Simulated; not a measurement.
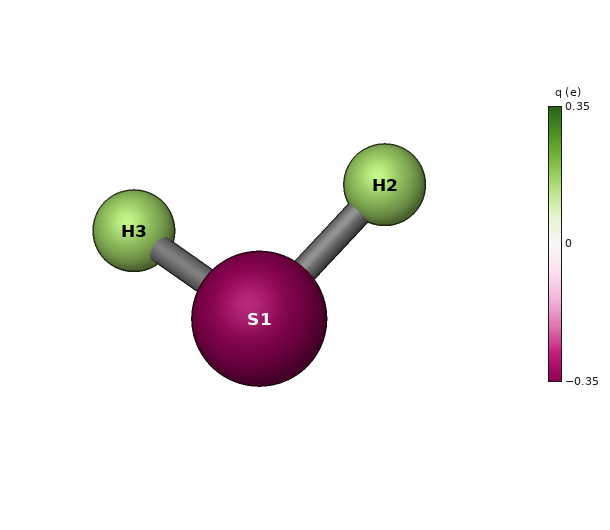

Atoms are coloured by their Mulliken charges. Computed geometry: PBE0-D4/def2-TZVP optimisation. Level of theory: RKS PBE0-D4/def2-TZVP.

List the Mulliken charges.

```csv
atom,value (e)
S1,−0.35
H2,0.17
H3,0.17
```

Mulliken values depend strongly on the basis set and can even reverse the polarity of a bond.

Run time: the PBE0-D4/def2-TZVP relaxation behind this (3 atoms in its input) took 1.1 s (wall time) on 2 threads (processor not recorded). The program was a development build.
